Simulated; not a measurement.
# States layer by layer in a monolayer of Bi₂Te₃ quintuple layer

The density of states of a monolayer of Bi₂Te₃ quintuple layer, projected onto the atoms of each layer (PBEsol, 12 × 12 k-points in the plane). Symbols along the top name the layers, the dashed line is the valence edge. The brightest or darkest 1 % of values share one colour.

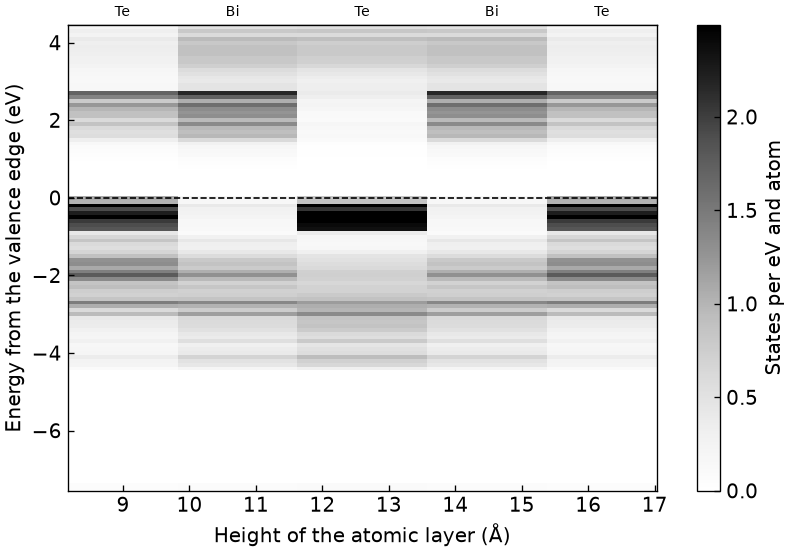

On this mesh of k-points the gap is 0.70 eV, and no layer has states in it. In the top 1 eV of the valence band the Te layer at 12.6 Å has the most states per atom (2.03 per eV), in the lowest 1 eV of the conduction band the Bi layers at 10.6 and 14.6 Å (0.31). Only some of the empty bands were computed, so the map stops below the last of them and may lack states near its top. Spin–orbit coupling is left out.

Run time: 41 s on 4 threads of Intel Xeon Platinum 8259CL at 2.50GHz (Skylake/Cascade Lake), shared host (SCF, bands and DOS, PBEsol, Bi2Te3, 5 atoms, k-mesh 12×12×1, cutoff 420 eV).
